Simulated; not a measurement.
## Single-point calculation, with input and output: RaS

- system: RaS (Pm-3m, 2 atoms in the cell)
- method: DFT, PBEsol, plane waves, PAW, no spin polarisation

The structure was built on a prototype by a generator; it need not be a known phase. Figures and captions count atoms from 1; the log counts them from 0 in places.

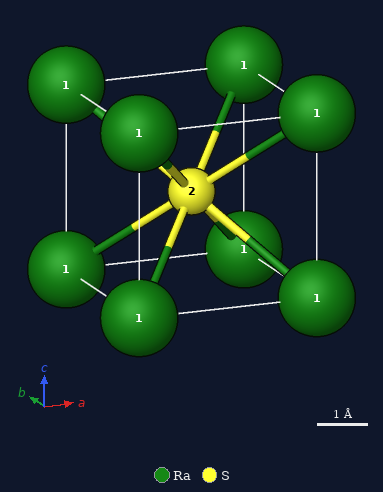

Figure 1. The structure (ball-and-stick view of the cell of the calculation, seen slightly off an axis; atoms are numbered from 1 in the order of the input).

### The input
```yaml
crystal:
  lattice:
    - [3.8705007227, 0.0, 0.0]
    - [0.0, 3.8705007227, 0.0]
    - [0.0, 0.0, 3.8705007227]
  atoms:
    - { symbol: Ra, position: [0.0, 0.0, 0.0] }
    - { symbol: S, position: [0.5, 0.5, 0.5] }
basis:
  ecutwfc: "40.4 Ry"
  ecutrho_ratio: 5
kpoints:
  mp_grid: { grid: [8, 8, 8] }
hamiltonian:
  xc: pbesol
scf:
  occupations: { method: tetrahedron_uncorrected }
  algorithm: density_mixing
output:
  forces: true
  eigenvalues: true
  stress: true
```

Machine: 2 threads of Arm Neoverse V1, 24 GiB of memory available, shared host.

Run as:
```bash
dft run input.yaml --threads 2 --pin off --max-ram 4096MiB --backend cpu --events-out ev --progress --plain --runs-dir out
```

### What the program printed
```
Engine: dft, aarch64-unknown-linux-gnu
Pseudopotentials: kind: paw
Pseudopotential: Ra, paw, valence charge 20, recommended cutoff 540 eV (normal), Ra.paw
Pseudopotential: S, paw, valence charge 6, recommended cutoff 420 eV (normal), S.paw
Functional definition: PBEsol
  exchange = pbesol_x
  correlation = pbesol_c
Crystal: 2 atoms, lattice volume = 57.983 Å³
Basis set: ecut = 549.6700021689576 eV, 1743 PW (Γ), exchange–correlation on 72×72×72 points (8 copies of the dense FFT grid, shifted against one another)
Bands: 17, of which v1, the nominal top of the filled ones, is band 13 counted from 1 (12 counted from 0)
Symmetry: 48 space group operations
Space group: Pm-3m (ITA 221), of the structure as read, at distance tolerance 3.9e-5 Å
k-points: 35 of 512
Non-local potential: Ra, projectors of the file, l = 0: 3, l = 1: 3, l = 2: 3, l = 3: 3
Non-local potential: S, projectors of the file, l = 0: 2, l = 1: 2, l = 2: 2
PAW form: soft (Blöchl's): semilocal exchange-correlation on the pseudo side does not see the compensation charge
PAW frozen core: Ra, regenerated for the run's functional, and the local potential with it (the file was generated under x = pbe(κ = 0.804, μ = 0.2195149727645171), c = pbe(β = 0.06672455060314922))
PAW frozen core: S, regenerated for the run's functional, and the local potential with it (the file was generated under x = pbe(κ = 0.804, μ = 0.2195149727645171), c = pbe(β = 0.06672455060314922))
PAW one-centre angular grid: Ra, 590 points (default); XC on 64 Gauss nodes
PAW one-centre angular grid: S, 110 points (default); XC on 64 Gauss nodes
Initial density: superposition of atomic densities (chi_scale 0.1, normalization cell, long waves kept (reshape's long-wave potential 0.00 eV rms))
Initial wavefunctions: pseudopotential atomic-orbital guess
Functional: x = pbesol(κ = 0.804, μ = 0.12345679012345678), c = pbesol(β = 0.046)
SCF iter   1: F=—  HF=-16074.167671 eV  |F-HF|=—  |Δ(HF+E_count)|=         —  Δρ=2.64e-2  dr2=6.25e-1  ethr=3.10e-3  ⟨swp⟩=7.9  Hψ=3860  notcnv=0
preconditioner: auto → Resta (q_TF=auto, 2.387 Å⁻¹)  ε∞=3.5  [insulator: Δε(μ)=1.115 eV  Ē_g=11.433 eV  n_scr=18 (ndim 8)  ℏωp=18.2 eV  f_vac=0.000  ε∞_Penn≈3.5]
SCF iter   2: F=—  HF=-16073.998205 eV  |F-HF|=—  |Δ(HF+E_count)|=   1.69e-1  Δρ=1.13e-2  dr2=9.24e-2  ethr=2.41e-3  ⟨swp⟩=3.0  Hψ=1135  notcnv=0
SCF iter   3: F=—  HF=-16073.979407 eV  |F-HF|=—  |Δ(HF+E_count)|=   1.88e-2  Δρ=3.81e-3  dr2=8.23e-3  ethr=3.55e-4  ⟨swp⟩=3.1  Hψ=1085  notcnv=0
SCF iter   4: F=—  HF=-16073.981401 eV  |F-HF|=—  |Δ(HF+E_count)|=   1.99e-3  Δρ=5.59e-4  dr2=1.53e-4  ethr=3.16e-5  ⟨swp⟩=2.5  Hψ=1024  notcnv=0
SCF iter   5: F=—  HF=-16073.981530 eV  |F-HF|=—  |Δ(HF+E_count)|=   1.29e-4  Δρ=8.90e-5  dr2=3.27e-6  ethr=5.88e-7  ⟨swp⟩=3.3  Hψ=1119  notcnv=0
SCF iter   6: F=—  HF=-16073.981541 eV  |F-HF|=—  |Δ(HF+E_count)|=   1.08e-5  Δρ=1.54e-5  dr2=1.01e-7  ethr=1.26e-8  ⟨swp⟩=3.1  Hψ=1312  notcnv=0
SCF iter   7: F=-16073.981541 eV  HF=-16073.981541 eV  |F-HF|=5.20e-10  |Δ(HF+E_count)|=   4.76e-8  Δρ=1.85e-6  dr2=1.53e-9  ethr=3.85e-10  ⟨swp⟩=4.8  Hψ=2174  notcnv=0
SCF 1 converged in 7 iterations: F = -16073.981541 eV  dr2 = 1.53e-9
  greatest PAW one-centre occupation: 0.994 electrons in one spin orbital (limit 2), on the Ra atom at site 0 (counted from 0), in its partial waves of l = 2
```

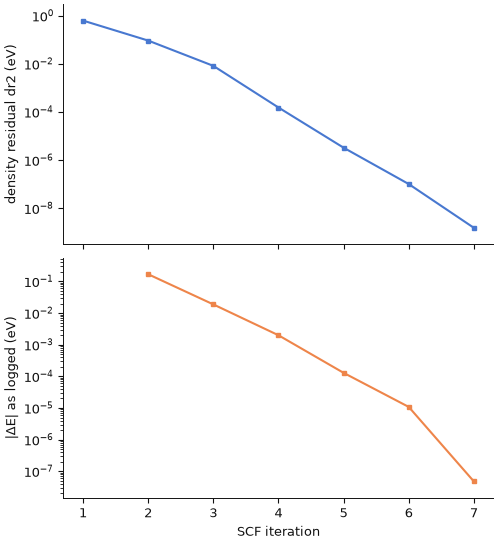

Figure 2. Convergence of the self-consistent field: density residual dr2 and size of the energy change against the SCF iteration. The residual falls at every step.

```
SCF converged after 7 iterations
Free energy (F): -16073.981541 eV
Harris-Foulkes:  -16073.981541 eV  (|F-HF|=5.20e-10)
Internal energy: -16073.981541 eV  (E = F + TS)
E sigma→0 (E₀):  -16073.981541 eV
Fermi energy:    10.148685 eV
--- Per-component energies (eV) ---
  E_band       = -510.110300
  E_kinetic    = 433.923426
  E_local      = -2911.506040  (includes V_loc(G=0)·N_el)
  E_nonlocal   = 516.877645
  E_hartree    = 1081.778726
  E_xc         = -691.963615
  E_vxc        = -285.604283  (∫ρ·V_xc dr)
  E_paw        = -11844.198241  (= ΣΔE_a)
  E_vpaw       = -427.358349  (= ΣTr[D̂ρ^β])
  E_aug_tail   = 0.000735  (compensation charges beyond the density's cutoff)
  E_ewald      = -2659.174340
  E_core_change = 0.280164  (= ΣΔE_core)
  E_smearing   = -0.000000  (= −TS)
  E_closure    = 0.000000  (closes the sum)
  Σ components = -16073.981541   (vs F -16073.981541, Δ=0.00e0)
--- Forces (eV/Å), atoms counted from 1 ---
  atom   1  Ra    -0.00000000     0.00000000    -0.00000000
  atom   2  S     -0.00000000    -0.00000000    -0.00000000
  max |Σ_I F_I| component: 1.84e-30 eV/Å
--- Stress (GPa, compression-positive) ---
        0.000230      -0.000000       0.000000
       -0.000000       0.000230       0.000000
        0.000000       0.000000       0.000230
  P = ⅓ Tr σ = 0.0002 GPa (0.002 kbar)
--- Band table (eV; the first three rows and the last of 35) ---
  k-point 0: bands = ["-52.3970", "-52.3970", "-52.3854", "-52.3854", "-52.3854", "-18.5939", "-0.8417", "0.1301", "0.1301", "0.1301", "10.1487", "10.1487", "10.1487", "11.8323", "11.8323", "13.3446", "17.9258"]
  k-point 1: bands = ["-52.3970", "-52.3968", "-52.3855", "-52.3855", "-52.3854", "-18.5819", "-1.1566", "0.1588", "0.1588", "0.3536", "9.4396", "10.0533", "10.0533", "11.9494", "12.4431", "14.0747", "17.5888"]
  k-point 2: bands = ["-52.3970", "-52.3964", "-52.3855", "-52.3855", "-52.3854", "-18.5529", "-1.7001", "0.2296", "0.2296", "0.7129", "8.3197", "9.8186", "9.8186", "12.2849", "13.9103", "15.4443", "16.9429"]
  k-point 34: bands = ["-52.3952", "-52.3952", "-52.3858", "-52.3858", "-52.3858", "-18.3589", "-0.7631", "-0.7631", "-0.7631", "-0.0544", "7.4345", "7.4345", "7.4345", "18.3337", "18.3376", "18.3376", "18.3376"]
```

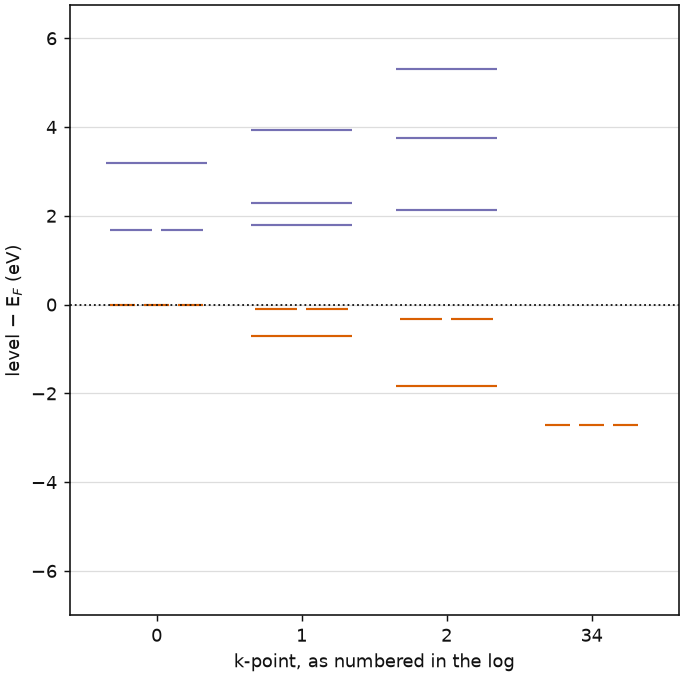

Figure 3. Kohn–Sham levels near the Fermi level (dotted) at the few k-points that the log prints; levels within 0.02 eV of each other stand side by side. Among these points the highest filled and lowest empty levels are 1.68 eV apart, which is the gap on the mesh.

### Key numbers

| quantity | value |
| --- | --- |
| outcome | converged |
| space group (tolerance 0.01 Å) | Pm-3m (221) |
| electrons treated | 26 |
| free energy | −16073.9815 eV |
| Fermi energy | 10.149 eV |
| gap on the k-point mesh | 1.68 eV |
| pressure | 0.00 GPa |
| largest force (length of the vector) | under 0.001 eV/Å |
| wall time | 3.2 s (CPU time 5.6 s) |
| peak memory | 0.42 GiB |

Settings chosen away from the usual ones: scf.occupations.width removed; scf.occupations.method set to tetrahedron_uncorrected (from gaussian); basis.ecutwfc set to 40.4 Ry (from 600); scf.algorithm set to density_mixing. Spin–orbit coupling is left out, which matters for Ra.
